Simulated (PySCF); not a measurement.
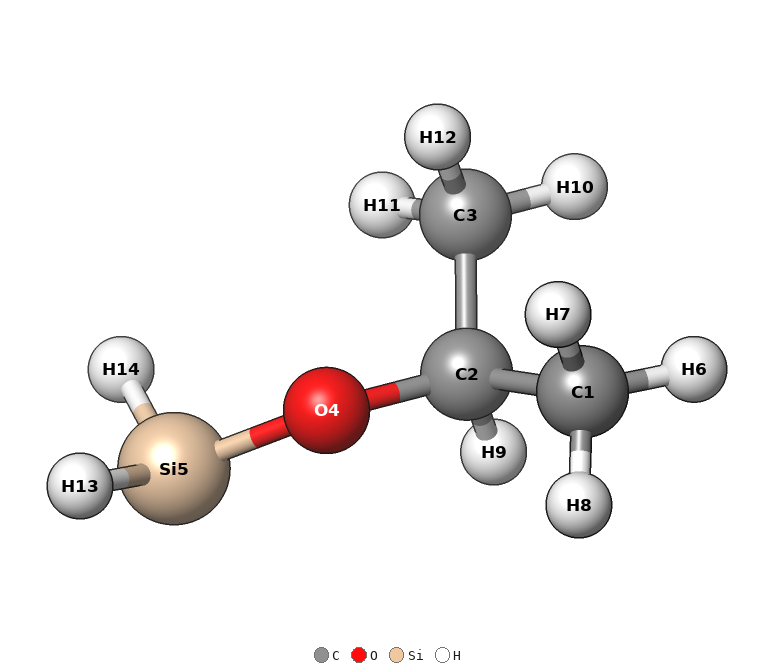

Charge 0, doublet. The geometry was computed by an optimisation with GFN2-xTB. No frequency run is at hand to confirm it as a minimum. Method: UKS B3LYP, pcH-1 on C H O Si, non-relativistic (PySCF 2.14.0). Fermi-contact and spin-dipolar terms alone, no spin-orbit part.

Question: Which nucleus has the largest dipolar (anisotropic) hyperfine coupling?

Answer: 29Si at Si5: principal values −152.0, 75.0, 77.0 MHz.

List the isotropic and dipolar parts for the nuclei with the largest dipolar parts, one of each equivalent set.

```
atom  isotope  a_iso (MHz)  dipolar part (MHz)
 Si5     29Si       −501.6  −152.0, 75.0, 77.0
  O4      17O        −14.8   −40.1, 19.4, 20.7
 H14       1H        111.3      −8.7, 0.7, 8.0
 H13       1H         71.4      −8.2, 0.1, 8.1
  H9       1H          5.8     −3.1, −2.3, 5.5
 H11       1H         −0.1     −1.7, −1.3, 3.0
  H8       1H         −0.1     −1.4, −1.1, 2.5
 H12       1H         −0.2     −1.2, −1.1, 2.3
```

The geometry is semi-empirical. Around Si such bond lengths and angles can be off by a tenth of an ångström or more and by several degrees, and values that hang on the shape move with them.

The PySCF run behind this (14 atoms in its input) took 44 s of wall time on one thread of Arm Neoverse V1, with a peak memory of 0.86 GiB. The host was shared with other jobs.
